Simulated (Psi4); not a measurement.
**BH2F: property calculation**

- system: BH2F, SMILES [H]B([H])F
- method: M08-HX/aug-cc-pVTZ-DK, RKS, ZORA (Psi4 1.11)

The run did not end well. The geometry comes from this level: GFN2-xTB.

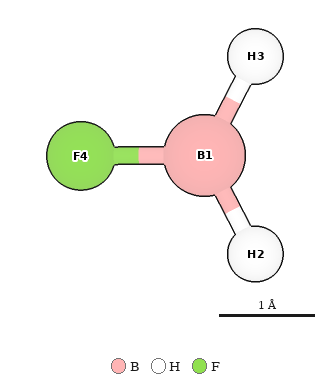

Fig. 1: The input geometry (ball-and-stick view, seen on its broad side; atoms are numbered from 1 in the order of the input). Bond lengths as drawn: B–F 1.31 Å and B–H 1.17 Å.

The input (job.json):
```
{
  "schema_name": "qcschema_input",
  "schema_version": 1,
  "molecule": {
    "schema_name": "qcschema_molecule",
    "schema_version": 2,
    "symbols": ["B", "H", "H", "F"],
    "geometry": [0.05667289, 0.09297453, 0.00113384, 2.26468558, -0.064194, 0.02953642, -1.09277193, 1.98455258, -0.03675517, -1.22858654, -2.01331421, 0.00610382],
    "molecular_charge": 0,
    "molecular_multiplicity": 1
  },
  "driver": "energy",
  "model": {
    "method": "m08-hx",
    "basis": "aug-cc-pVTZ-DK"
  },
  "keywords": {
    "reference": "rks",
    "scf_type": "mem_df",
    "diis_max_vecs": 15,
    "ints_tolerance": 1e-08,
    "relativistic": "zora",
    "scf_properties": ["LOWDIN_CHARGES", "MULLIKEN_CHARGES"]
  }
}
```

Launch command:
```bash
psi4 --qcschema job.json -n 1 --memory 1600MB
```

File result.json:
```
{
 "driver": "energy",
 "model": {
  "method": "m08-hx",
  "basis": "aug-cc-pVTZ-DK"
 }
}
```

Outcome:

| quantity | value |
| --- | --- |
| outcome | stopped at the time limit |
| hardware | 1 thread of Intel Xeon @ 2.50GHz (Skylake/Cascade Lake), 12 GiB of memory available, shared host |
| wall time | 99 s |
| peak memory | 1.2 GiB |

Diagnosis:

Settings chosen away from the usual ones: diis_max_vecs set to 15; ints_tolerance set to 1e-08. The run was cut off by its time limit, so the output is incomplete.
